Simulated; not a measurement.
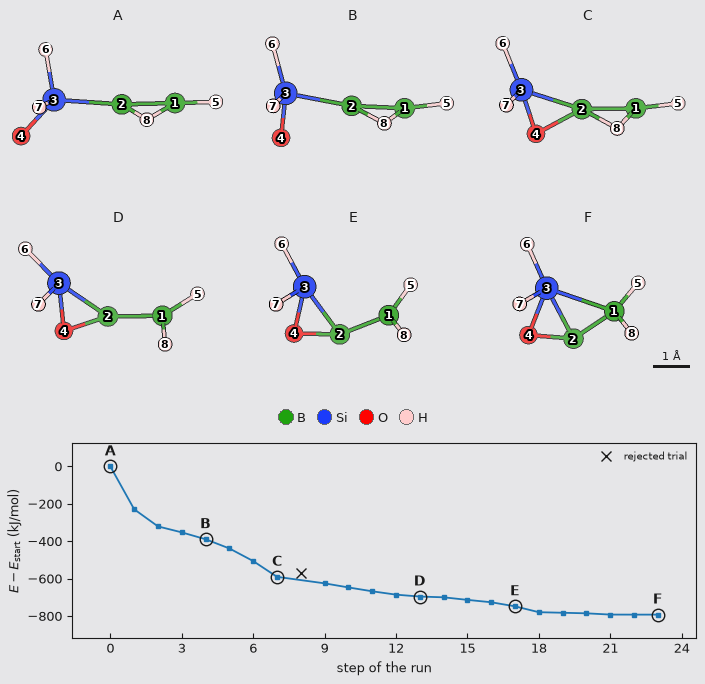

Frames of a relaxation of B₂SiH₄O, marked on the history of the run. The picture is a ball-and-stick view, seen at a tilt.

These are results of RKS PBE-D4/def2-SVP, not measurements.

Input file:
```yaml
crystal:
  periodic: [false, false, false]
  atoms:
    - {symbol: B, position_ang: [-0.342299, 1.827354, -1.648476]}
    - {symbol: B, position_ang: [0.027737, 0.716233, -0.652829]}
    - {symbol: Si, position_ang: [0.480208, -0.570683, 0.744373]}
    - {symbol: O, position_ang: [-0.372038, -1.985572, 0.750969]}
    - {symbol: H, position_ang: [-0.625497, 2.679445, -2.409837]}
    - {symbol: H, position_ang: [0.224731, 0.245069, 1.976985]}
    - {symbol: H, position_ang: [1.903435, -0.987166, 0.734704]}
    - {symbol: H, position_ang: [0.369251, 0.935664, -1.503268]}
basis:
  gaussian: {orbitals: def2-SVP}
hamiltonian: {xc: pbe, dispersion: d4}
relax: {f_tol: 0.03, max_steps: 250}
```

Run as
```bash
dft run in.yaml --threads 2 --pin off --events-out ev --progress --plain --max-ram 4352MiB
```

**What happens along the run?**

The largest move after the best rigid fit is that of H5, 1.49 Å. By element the largest moves are H 1.49 Å, B 1.31 Å, O 1.09 Å, Si 0.78 Å. Among the contacts that change: B2–O4 3.071 → 1.287 Å, B2–H8 0.942 → 2.445 Å, B1–Si3 3.486 → 2.072 Å, Si3–O4 1.652 → 1.948 Å. New bonds form, among them: B2–O4 (3.07 → 1.29 Å). Bonds break, among them: B2–H8 (0.94 → 2.44 Å). Bond angles that change, for instance: B1–B2–Si3 174.6° → 67.0°, B2–Si3–O4 116.6° → 37.4°, B2–B1–H8 37.7° → 116.3°. After 22 accepted moves (23 points after the start) the energy has fallen by 792.0 kJ/mol. The largest force component goes from 13 to 0.023 eV/Å. The line search rejected the trial step at point 8 of the run, counted from 0. The run took 31 s on 2 threads of Arm Neoverse V2, with other jobs on the host. From step 0 to 4: O4 moves most (0.73 Å), energy −389.1 kJ/mol. From step 4 to 7: O4 moves most (0.58 Å), energy −200.9 kJ/mol. From step 7 to 13: H8 moves most (0.65 Å), energy −105.4 kJ/mol. From step 13 to 17: H5 moves most (0.68 Å), energy −52.4 kJ/mol. From step 17 to 23: B1 moves most (0.31 Å), energy −44.2 kJ/mol.

```tsv
step	E − E(0), kJ/mol	largest force component, eV/Å	note
0	0.00	12.9571	
1	-228.78	4.3493	
2	-320.44	1.5598	
3	-352.38	1.7359	
4	-389.08	1.8894	
5	-438.31	2.2988	
6	-505.75	2.7876	
7	-590.03	1.8373	
8	-570.48	8.6698	rejected
9	-624.87	0.8710	
10	-646.70	1.2768	
11	-667.35	1.2873	
12	-685.30	1.1741	
13	-695.47	0.7793	
14	-699.51	0.7507	
15	-713.24	0.4014	
16	-725.95	0.4380	
17	-747.83	0.8977	
18	-779.12	0.8135	
19	-782.05	1.5408	
20	-785.12	0.9777	
21	-791.82	0.1469	
22	-792.04	0.0301	
23	-792.04	0.0233
```
